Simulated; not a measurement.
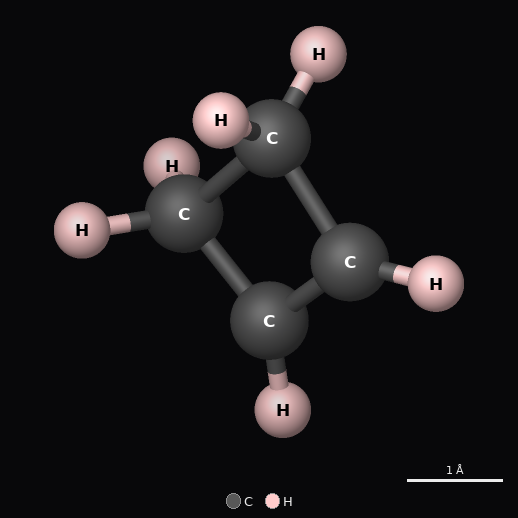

The species is neutral and a spin singlet. Geometry: a fixed input geometry, not necessarily a minimum. Basis: cc-pVDZ. Computed at fixed atoms with the program. R, U and RO name restricted, unrestricted and restricted open-shell orbitals; core potentials come with def2 and Stuttgart sets past Kr, some runs use density fitting (about 1 meV), and each entry rests on the lowest determinant that the runs found.

```xyz
10
charge 0, multiplicity 1
C     0.6908    0.8530   -0.0149
C    -0.7079    0.8026   -0.0317
C     0.8122   -0.6952    0.0417
C    -0.8018   -0.6555    0.0155
H     1.4247    1.6024    0.0475
H    -1.3769    1.6289    0.0311
H     1.2928   -1.1212    0.9112
H     1.2055   -1.1412   -0.8764
H    -1.3007   -1.1551   -0.8866
H    -1.2748   -1.1708    0.8526
```

Give total energies (hartree) and correlation energies for R-MP2 (4 frozen); RHF.

```json
{"method": "RHF", "energy (Eh)": "-154.8961", "correlation (mEh)": "–"}
{"method": "R-MP2 (4 frozen)", "energy (Eh)": "-155.4442", "correlation (mEh)": "-548.1"}
```
